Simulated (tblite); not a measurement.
C₂H₈F₂OSi₂: geometry relaxation (part 1 of 4)

System: C₂H₈F₂OSi₂, SMILES FC(F)OC([SiH3])[SiH3].
Method: GFN2-xTB geometry optimisation, gas phase (tblite 0.8.0).

It belongs to a series of runs on one base structure; here: H on C replaced by OCHF2.

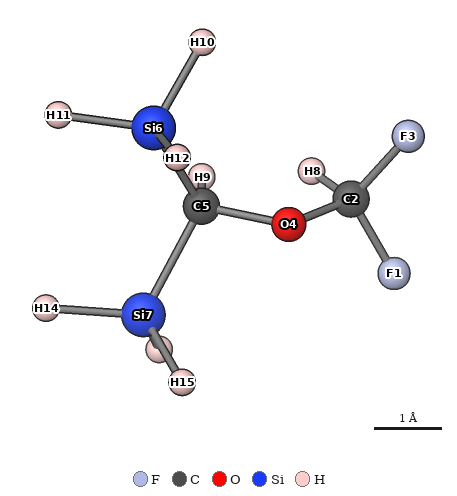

The input geometry (ball-and-stick view, seen at a tilt; atoms are numbered from 1 in the order of the input). Bond lengths as drawn: C–F 1.36 to 1.37 Å, C–H 1.10 to 1.13 Å, C–O 1.39 to 1.42 Å, C–Si 1.85 Å and H–Si 1.45 to 1.49 Å.

Input file:
```
{"job": {"kind": "relax", "xc": "GFN2-xTB", "basis": "xTB"}, "charge": 0, "multiplicity": 1}
F     -2.566900    -1.158800    -0.977500
C     -2.043800    -0.468400     0.065500
F     -2.975400     0.322800     0.690600
O     -0.991800     0.305900    -0.423000
C      0.230800    -0.117100     0.162700
Si     0.884300     1.377200     1.043000
Si     1.301400    -0.701000    -1.232300
H     -1.581200    -1.197400     0.790600
H      0.086600    -0.959200     0.860500
H     -0.020500     1.606300     2.203100
H      2.265300     1.273600     1.472700
H      0.706000     2.577800     0.188900
H      1.024100    -2.154500    -1.380400
H      2.744300    -0.599200    -0.954700
H      0.932500    -0.100000    -2.531600
```

The first line tells a small driver script what to run in tblite; the rest is the geometry in Å.

Hardware: 1 CPU thread, shared host.

Run as:
```bash
OMP_NUM_THREADS=1 python <driver script> task.json out
```

The program's output:
```
step      E/eV     max force
  0    -689.18976    2.519
  1    -689.44466    1.174
  2    -689.55834    1.013
  3    -689.61367    0.669
  4    -689.66931    0.445
  5    -689.68971    0.392
  6    -689.70307    0.368
  7    -689.71400    0.284
  8    -689.72430    0.216
  9    -689.73122    0.193
 10    -689.73507    0.125
 11    -689.73773    0.138
 12    -689.74019    0.135
 13    -689.74212    0.092
 14    -689.74333    0.078
 15    -689.74423    0.073
 16    -689.74519    0.095
 17    -689.74603    0.076
 18    -689.74656    0.071
 19    -689.74693    0.061
 20    -689.74735    0.068
 21    -689.74795    0.092
 22    -689.74868    0.083
 23    -689.74928    0.059
 24    -689.74969    0.057
 25    -689.75007    0.054
 26    -689.75059    0.066
 27    -689.75132    0.070
 28    -689.75222    0.082
 29    -689.75311    0.075
 30    -689.75384    0.076
 31    -689.75440    0.054
 32    -689.75493    0.059
 33    -689.75550    0.067
 34    -689.75609    0.066
 35    -689.75665    0.060
 36    -689.75714    0.068
 37    -689.75761    0.064
 38    -689.75811    0.055
 39    -689.75868    0.062
 40    -689.75934    0.069
 41    -689.76013    0.088
 42    -689.76118    0.091
 43    -689.76266    0.108
 44    -689.76445    0.115
 45    -689.76602    0.084
 46    -689.76712    0.076
 47    -689.76800    0.073
 48    -689.76888    0.077
 49    -689.76948    0.121
 50    -689.77087    0.084
 51    -689.77187    0.052
 52    -689.77255    0.058
 53    -689.77302    0.058
 54    -689.77341    0.044
 55    -689.77380    0.044
 56    -689.77430    0.057
 57    -689.77489    0.064
 58    -689.77539    0.053
 59    -689.77568    0.044
 60    -689.77591    0.037
 61    -689.77612    0.038
 62    -689.77630    0.031
 63    -689.77643    0.029
 64    -689.77655    0.039
 65    -689.77670    0.042
 66    -689.77687    0.039
 67    -689.77701    0.033
 68    -689.77710    0.022
 69    -689.77715    0.018
 70    -689.77719    0.018
 71    -689.77724    0.017
 72    -689.77728    0.021
 73    -689.77734    0.024
 74    -689.77743    0.023
 75    -689.77755    0.033
 76    -689.77766    0.030
 77    -689.77772    0.018
 78    -689.77776    0.019
 79    -689.77781    0.025
 80    -689.77792    0.031
 81    -689.77813    0.044
 82    -689.77844    0.053
 83    -689.77877    0.045
 84    -689.77903    0.038
 85    -689.77929    0.041
 86    -689.77975    0.064
 87    -689.78067    0.112
 88    -689.78202    0.192
 89    -689.78393    0.191
 90    -689.78534    0.183
 91    -689.78786    0.196
 92    -689.78906    0.052
 93    -689.78965    0.059
 94    -689.79046    0.067
 95    -689.79121    0.064
 96    -689.79371    0.076
 97    -689.79485    0.094
 98    -689.79628    0.150
 99    -689.79725    0.108
100    -689.79871    0.084
101    -689.79986    0.074
102    -689.80061    0.074
103    -689.80104    0.067
104    -689.80164    0.084
105    -689.80236    0.104
106    -689.80353    0.099
107    -689.80470    0.088
108    -689.80574    0.089
109    -689.80625    0.078
110    -689.80715    0.086
111    -689.80806    0.114
112    -689.80886    0.072
113    -689.80925    0.061
114    -689.80965    0.059
115    -689.80996    0.035
116    -689.81017    0.027
117    -689.81033    0.036
118    -689.81064    0.052
119    -689.81104    0.054
120    -689.81153    0.054
121    -689.81197    0.049
122    -689.81221    0.036
123    -689.81229    0.022
124    -689.81237    0.019
125    -689.81242    0.027
126    -689.81248    0.022
127    -689.81253    0.016
128    -689.81258    0.017
129    -689.81263    0.017
130    -689.81267    0.015
131    -689.81271    0.013
132    -689.81275    0.013
133    -689.81281    0.016
134    -689.81293    0.021
135    -689.81313    0.029
136    -689.81336    0.030
137    -689.81354    0.026
138    -689.81367    0.030
139    -689.81378    0.031
140    -689.81397    0.034
141    -689.81433    0.047
142    -689.81495    0.059
143    -689.81574    0.086
144    -689.81658    0.090
145    -689.81735    0.066
146    -689.81735    0.118
147    -689.81823    0.047
148    -689.81843    0.046
149    -689.81881    0.036
150    -689.81903    0.027
151    -689.81918    0.031
152    -689.81928    0.021
153    -689.81936    0.015
154    -689.81942    0.014
155    -689.81945    0.015
156    -689.81948    0.014
157    -689.81949    0.009
```

Trajectory as extended XYZ (Å, eV, eV/Å), 54 of the 158 frames kept, from step=0 to step=157:
```
15
Properties=species:S:1:pos:R:3:forces:R:3 step=0 energy=-689.18976
F    -2.5669   -1.1588   -0.9775   -0.5280   0.4490   0.6990
C    -2.0438   -0.4684    0.0655    1.4190   0.8670  -0.4300
F    -2.9754    0.3228    0.6906    0.4750  -0.9650  -0.8710
O    -0.9918    0.3059   -0.4230   -2.1010  -1.0530   0.9080
C     0.2308   -0.1171    0.1627    0.9760  -0.1980   0.3510
Si    0.8843    1.3772    1.0430   -0.3810   1.8490   0.8940
Si    1.3014   -0.7010   -1.2323    0.7900  -1.1620  -1.7080
H    -1.5812   -1.1974    0.7906   -1.2350   0.2290  -0.2140
H     0.0866   -0.9592    0.8605    0.1110   0.3190  -0.1180
H    -0.0205    1.6063    2.2031    0.2750  -0.1190  -0.1930
H     2.2653    1.2736    1.4727    0.1690  -0.1850   0.0340
H     0.7060    2.5778    0.1889    0.1220  -0.4290   0.0970
H     1.0241   -2.1545   -1.3804    0.0470   0.2180   0.0150
H     2.7443   -0.5992   -0.9547   -0.2360   0.1290   0.0610
H     0.9325   -0.1000   -2.5316    0.0970   0.0510   0.4740
15
Properties=species:S:1:pos:R:3:forces:R:3 step=3 energy=-689.61367
F    -2.6048   -1.1399   -0.9487   -0.3210   0.0140  -0.0580
C    -2.0062   -0.4608    0.0607   -0.2330  -0.1980  -0.0480
F    -2.9659    0.2814    0.6497   -0.3120   0.0690  -0.0770
O    -1.0207    0.2822   -0.3873    0.6400   0.1540   0.0210
C     0.2782   -0.1085    0.1601    0.3180   0.1770  -0.1300
Si    0.8723    1.4501    1.0805    0.1720  -0.1520  -0.0270
Si    1.3314   -0.7512   -1.2983   -0.0110   0.0010   0.1420
H    -1.6514   -1.1970    0.7889   -0.3750  -0.4370   0.3400
H     0.0983   -0.9424    0.8576    0.3180   0.2720  -0.0550
H    -0.0148    1.6035    2.2081   -0.1840   0.0680   0.4030
H     2.2700    1.2643    1.4746   -0.0510  -0.0230   0.0410
H     0.7115    2.5678    0.1847    0.0150   0.2610  -0.2450
H     1.0249   -2.1599   -1.3833   -0.0460  -0.4810  -0.1210
H     2.7373   -0.5915   -0.9515    0.0970   0.0550  -0.0020
H     0.9355   -0.0904   -2.5179   -0.0270   0.2200  -0.1860
15
Properties=species:S:1:pos:R:3:forces:R:3 step=6 energy=-689.70307
F    -2.6439   -1.1293   -0.9465    0.1570   0.0450  -0.1070
C    -2.0074   -0.4741    0.0606   -0.1190  -0.0060   0.0860
F    -2.9874    0.2760    0.6246    0.0390   0.1710  -0.0100
O    -0.9949    0.2744   -0.3687   -0.2770  -0.2420   0.0140
C     0.3224   -0.0912    0.1502   -0.1520   0.0030   0.0000
Si    0.8765    1.4723    1.0933   -0.0780   0.0360  -0.0550
Si    1.3407   -0.7745   -1.3164   -0.0570  -0.0160   0.0110
H    -1.7178   -1.2340    0.8135   -0.0810  -0.0520  -0.0450
H     0.1412   -0.9094    0.8541    0.3080   0.0170   0.1290
H    -0.0242    1.6087    2.2434    0.1020   0.0310  -0.0210
H     2.2698    1.2591    1.4820   -0.0030   0.0400   0.0810
H     0.7166    2.5853    0.1639    0.0390   0.0190   0.0460
H     1.0227   -2.2037   -1.3978    0.0450  -0.0030  -0.0950
H     2.7446   -0.5840   -0.9522    0.0190  -0.0360  -0.0770
H     0.9365   -0.0676   -2.5259    0.0580  -0.0060   0.0410
15
Properties=species:S:1:pos:R:3:forces:R:3 step=9 energy=-689.73122
F    -2.6410   -1.1213   -0.9627   -0.0540  -0.0160   0.0380
C    -2.0277   -0.4852    0.0719   -0.0310  -0.0500  -0.0340
F    -2.9948    0.2998    0.6155    0.0530  -0.0670  -0.0250
O    -1.0101    0.2439   -0.3618    0.0730   0.0160   0.0230
C     0.3187   -0.0847    0.1462   -0.0170  -0.0630   0.0380
Si    0.8713    1.4809    1.0887    0.0070   0.0830   0.0080
Si    1.3357   -0.7828   -1.3175    0.0390  -0.0270  -0.0640
H    -1.7564   -1.2589    0.8203   -0.1150   0.0590  -0.0340
H     0.2023   -0.8934    0.8717    0.0210  -0.0650   0.1180
H    -0.0145    1.6163    2.2563    0.1160   0.0270  -0.1090
H     2.2656    1.2637    1.4962   -0.1070   0.0450   0.0170
H     0.7241    2.5983    0.1609    0.0250   0.0000   0.0720
H     1.0283   -2.2226   -1.4182    0.0520   0.1790  -0.0510
H     2.7492   -0.5871   -0.9644   -0.1080  -0.0660  -0.0710
H     0.9450   -0.0589   -2.5249    0.0470  -0.0550   0.0740
15
Properties=species:S:1:pos:R:3:forces:R:3 step=12 energy=-689.74019
F    -2.6476   -1.1212   -0.9659   -0.0630  -0.0290  -0.0130
C    -2.0347   -0.4916    0.0706    0.0430   0.0190  -0.0320
F    -2.9940    0.3020    0.6100   -0.0400  -0.0030  -0.0040
O    -1.0095    0.2330   -0.3562    0.0460  -0.0190   0.0120
C     0.3197   -0.0901    0.1510    0.0800  -0.0470   0.0740
Si    0.8704    1.4884    1.0848    0.0120  -0.0830  -0.0790
Si    1.3356   -0.7854   -1.3206   -0.0500   0.0870   0.0900
H    -1.7820   -1.2635    0.8209   -0.0160  -0.0330   0.0300
H     0.2248   -0.8937    0.8896   -0.0650  -0.0120   0.0210
H    -0.0004    1.6230    2.2514   -0.0180   0.0460   0.0210
H     2.2543    1.2705    1.5038    0.0240   0.0270   0.0270
H     0.7294    2.6056    0.1661    0.0060   0.0780  -0.0190
H     1.0351   -2.2133   -1.4320   -0.0100  -0.0310  -0.0530
H     2.7421   -0.5955   -0.9761    0.0620  -0.0330  -0.0150
H     0.9523   -0.0601   -2.5194   -0.0120   0.0350  -0.0580
15
Properties=species:S:1:pos:R:3:forces:R:3 step=15 energy=-689.74423
F    -2.6563   -1.1233   -0.9676    0.0320   0.0250   0.0100
C    -2.0359   -0.4948    0.0678   -0.0250  -0.0230   0.0340
F    -2.9960    0.3020    0.6057    0.0080   0.0130  -0.0270
O    -1.0040    0.2247   -0.3522   -0.0250  -0.0540  -0.0010
C     0.3256   -0.0985    0.1617   -0.0470  -0.0110   0.0190
Si    0.8713    1.4870    1.0764    0.0140   0.0570   0.0390
Si    1.3323   -0.7793   -1.3156    0.0390  -0.0240  -0.0440
H    -1.7966   -1.2681    0.8228    0.0210  -0.0170  -0.0090
H     0.2280   -0.8974    0.9030   -0.0570  -0.0360   0.0270
H     0.0060    1.6317    2.2487   -0.0190   0.0320  -0.0160
H     2.2512    1.2775    1.5106    0.0480   0.0160   0.0060
H     0.7330    2.6166    0.1677    0.0070   0.0000  -0.0110
H     1.0376   -2.2090   -1.4454   -0.0250   0.0000  -0.0310
H     2.7446   -0.6042   -0.9842    0.0450  -0.0130  -0.0010
H     0.9550   -0.0573   -2.5213   -0.0160   0.0360   0.0050
15
Properties=species:S:1:pos:R:3:forces:R:3 step=18 energy=-689.74656
F    -2.6580   -1.1225   -0.9679    0.0060  -0.0180  -0.0090
C    -2.0387   -0.4991    0.0699   -0.0040  -0.0130  -0.0030
F    -2.9970    0.3041    0.6005    0.0110   0.0060   0.0120
O    -1.0029    0.2133   -0.3506    0.0100   0.0090  -0.0110
C     0.3247   -0.1054    0.1711    0.0100   0.0070  -0.0200
Si    0.8744    1.4911    1.0756    0.0100  -0.0030   0.0270
Si    1.3348   -0.7772   -1.3162    0.0190  -0.0220  -0.0030
H    -1.8013   -1.2738    0.8238   -0.0090  -0.0130   0.0120
H     0.2196   -0.9045    0.9137   -0.0050   0.0070  -0.0110
H     0.0059    1.6423    2.2453   -0.0130   0.0310  -0.0150
H     2.2563    1.2844    1.5150   -0.0090   0.0190  -0.0190
H     0.7361    2.6233    0.1667    0.0130  -0.0460   0.0010
H     1.0349   -2.2066   -1.4581   -0.0180   0.0310  -0.0210
H     2.7529   -0.6115   -0.9890   -0.0270  -0.0090  -0.0090
H     0.9539   -0.0499   -2.5217    0.0040   0.0150   0.0690
15
Properties=species:S:1:pos:R:3:forces:R:3 step=21 energy=-689.74795
F    -2.6576   -1.1250   -0.9689   -0.0040  -0.0150   0.0090
C    -2.0396   -0.5030    0.0704    0.0360   0.0180  -0.0170
F    -2.9952    0.3054    0.5991    0.0140  -0.0210   0.0040
O    -1.0015    0.2076   -0.3512    0.0030  -0.0010   0.0020
C     0.3258   -0.1082    0.1737    0.0110   0.0020   0.0140
Si    0.8768    1.4921    1.0791   -0.0320  -0.0610  -0.0400
Si    1.3383   -0.7790   -1.3159   -0.0530   0.0350   0.0670
H    -1.8052   -1.2785    0.8258   -0.0130   0.0130  -0.0080
H     0.2137   -0.9070    0.9170    0.0330   0.0240  -0.0280
H     0.0030    1.6538    2.2413   -0.0190   0.0210   0.0140
H     2.2589    1.2914    1.5144    0.0130   0.0040   0.0010
H     0.7402    2.6189    0.1657    0.0110  -0.0180  -0.0220
H     1.0297   -2.2014   -1.4691   -0.0240  -0.0370  -0.0190
H     2.7545   -0.6171   -0.9927    0.0250  -0.0070   0.0090
H     0.9537   -0.0419   -2.5107   -0.0030   0.0440   0.0120
15
Properties=species:S:1:pos:R:3:forces:R:3 step=24 energy=-689.74969
F    -2.6572   -1.1303   -0.9694    0.0010   0.0050   0.0170
C    -2.0383   -0.5080    0.0696    0.0040   0.0040  -0.0020
F    -2.9908    0.3051    0.5973   -0.0010  -0.0180  -0.0080
O    -0.9982    0.1990   -0.3523    0.0020   0.0050  -0.0040
C     0.3275   -0.1118    0.1793   -0.0210  -0.0060   0.0200
Si    0.8768    1.4877    1.0803   -0.0090   0.0280  -0.0020
Si    1.3378   -0.7788   -1.3085   -0.0050  -0.0010  -0.0190
H    -1.8137   -1.2842    0.8276    0.0260   0.0240  -0.0180
H     0.2120   -0.9087    0.9204    0.0370  -0.0320   0.0290
H    -0.0028    1.6739    2.2364    0.0060  -0.0120  -0.0050
H     2.2630    1.3027    1.5141   -0.0210  -0.0210   0.0080
H     0.7483    2.6097    0.1607    0.0010  -0.0060  -0.0430
H     1.0188   -2.1975   -1.4887   -0.0170  -0.0050   0.0070
H     2.7590   -0.6273   -0.9974   -0.0010  -0.0160   0.0250
H     0.9533   -0.0233   -2.4913   -0.0030   0.0500  -0.0050
15
Properties=species:S:1:pos:R:3:forces:R:3 step=27 energy=-689.75132
F    -2.6569   -1.1341   -0.9671   -0.0020  -0.0070  -0.0380
C    -2.0355   -0.5100    0.0679   -0.0310  -0.0130   0.0110
F    -2.9881    0.3014    0.5954   -0.0330   0.0380   0.0120
O    -0.9951    0.1944   -0.3538    0.0110  -0.0040   0.0120
C     0.3264   -0.1157    0.1869    0.0570  -0.0170  -0.0200
Si    0.8743    1.4880    1.0792    0.0240   0.0350   0.0030
Si    1.3350   -0.7775   -1.3051    0.0330  -0.0090  -0.0540
H    -1.8130   -1.2835    0.8258    0.0530  -0.0300   0.0320
H     0.2190   -0.9152    0.9271   -0.0170  -0.0020   0.0130
H    -0.0065    1.6858    2.2324    0.0050  -0.0130  -0.0090
H     2.2612    1.3060    1.5153   -0.0400  -0.0220   0.0090
H     0.7544    2.6009    0.1470   -0.0070  -0.0040  -0.0350
H     1.0068   -2.1957   -1.5010   -0.0060   0.0650   0.0150
H     2.7611   -0.6382   -0.9949   -0.0640  -0.0250   0.0140
H     0.9526    0.0013   -2.4771    0.0160   0.0060   0.0340
15
Properties=species:S:1:pos:R:3:forces:R:3 step=30 energy=-689.75384
F    -2.6556   -1.1419   -0.9671    0.0210   0.0170  -0.0010
C    -2.0335   -0.5156    0.0670    0.0160  -0.0140   0.0290
F    -2.9860    0.2991    0.5929    0.0110   0.0020  -0.0090
O    -0.9882    0.1835   -0.3539    0.0000  -0.0260   0.0420
C     0.3321   -0.1255    0.1986    0.0210   0.0100  -0.0230
Si    0.8723    1.4917    1.0766   -0.0090  -0.0330  -0.0470
Si    1.3337   -0.7750   -1.3046   -0.0220   0.0330   0.0220
H    -1.8048   -1.2863    0.8268   -0.0080  -0.0290   0.0250
H     0.2254   -0.9266    0.9400   -0.0300   0.0590  -0.0370
H    -0.0133    1.7080    2.2222    0.0000  -0.0090  -0.0150
H     2.2546    1.3102    1.5193    0.0060  -0.0190   0.0320
H     0.7650    2.5833    0.1175   -0.0140   0.0040  -0.0170
H     0.9827   -2.1819   -1.5233   -0.0150   0.0320  -0.0060
H     2.7577   -0.6627   -0.9886   -0.0020  -0.0220   0.0140
H     0.9536    0.0478   -2.4452    0.0260  -0.0050  -0.0080
```

Run time: the GFN2-xTB geometry optimisation behind this (15 atoms in its input) needed 1.1 s (wall time) on one thread of Arm Neoverse V1, with a peak memory of 0.18 GiB. The machine was shared, so the time is rough.
